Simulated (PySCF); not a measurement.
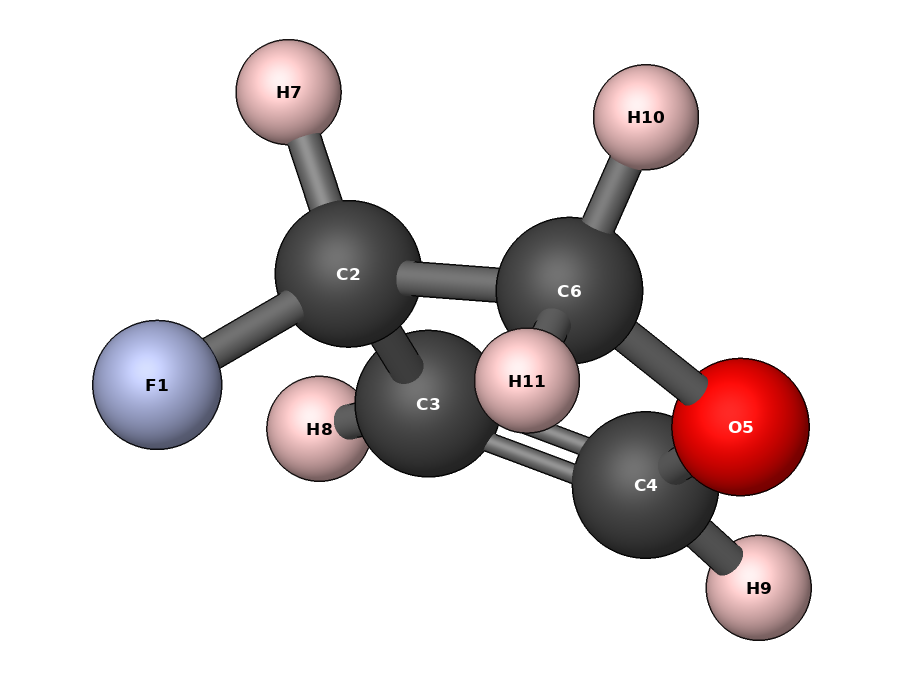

The questions are on Hirshfeld charges. The computed structure is the end point of a GFN2-xTB optimisation. No frequency run is at hand to confirm it as a minimum. Properties computed with PBE0/pcSseg-1, gas phase (PySCF 2.14.0).

**Which atom carries the highest charge (most positive or least negative)?**

H9 (0.07 e).

**And the lowest?**

F1 (−0.14 e).

List the Hirshfeld charges.

| atom | value (e) |
| --- | --- |
| F1 | −0.14 |
| C2 | 0.05 |
| C3 | −0.11 |
| C4 | 0.04 |
| O5 | −0.12 |
| C6 | 0.00 |
| H7 | 0.04 |
| H8 | 0.05 |
| H9 | 0.07 |
| H10 | 0.05 |
| H11 | 0.05 |

The PBE0/pcSseg-1 NMR shielding run behind this (11 atoms in its input) needed 11 s (wall time) on one thread (processor not recorded).
